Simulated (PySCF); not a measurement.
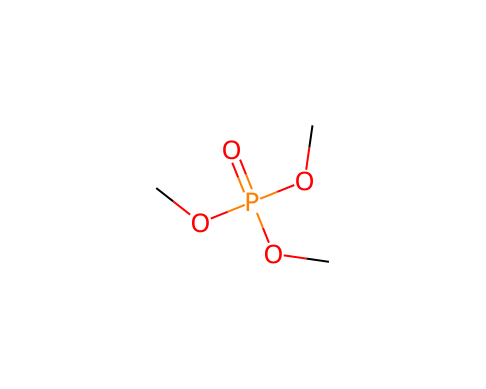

Structural formula above. The geometry was computed by an optimisation with PBE0-D3(BJ)/def2-SVP. No frequency run is at hand to confirm it as a minimum.

Describe the 3D structure.

It has 17 atoms: 3 carbon, 9 hydrogen, 4 oxygen and 1 phosphorus (C3H9O4P). As SMILES it reads `COP(=O)(OC)OC`. It has no ring. Coordination: 3 C tetrahedral; 3 O bent; 1 P tetrahedral.

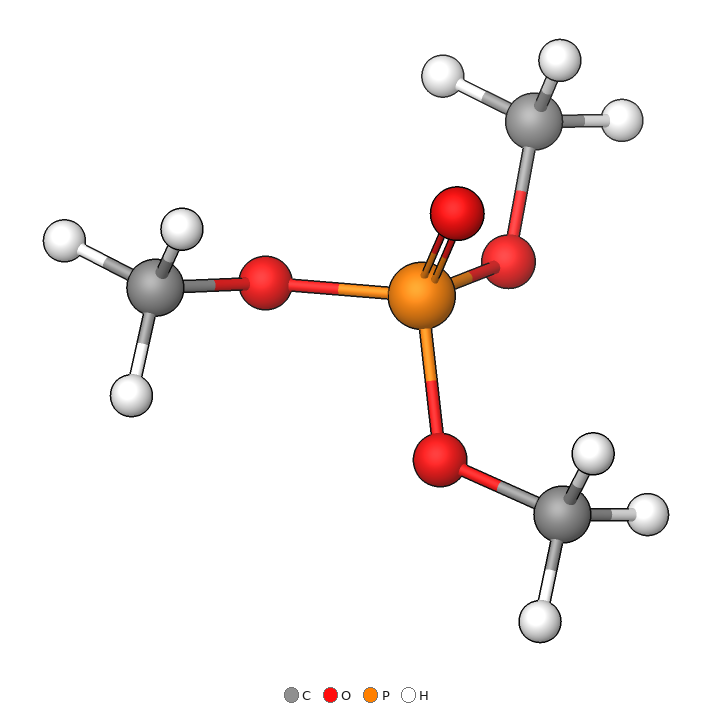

Timing: the PBE0-D3(BJ)/def2-SVP geometry optimisation behind this (17 atoms in its input) took 74 s of wall time on one thread of Arm Neoverse V2, with a peak memory of 0.65 GiB. The host was shared with other jobs, which can slow a run.
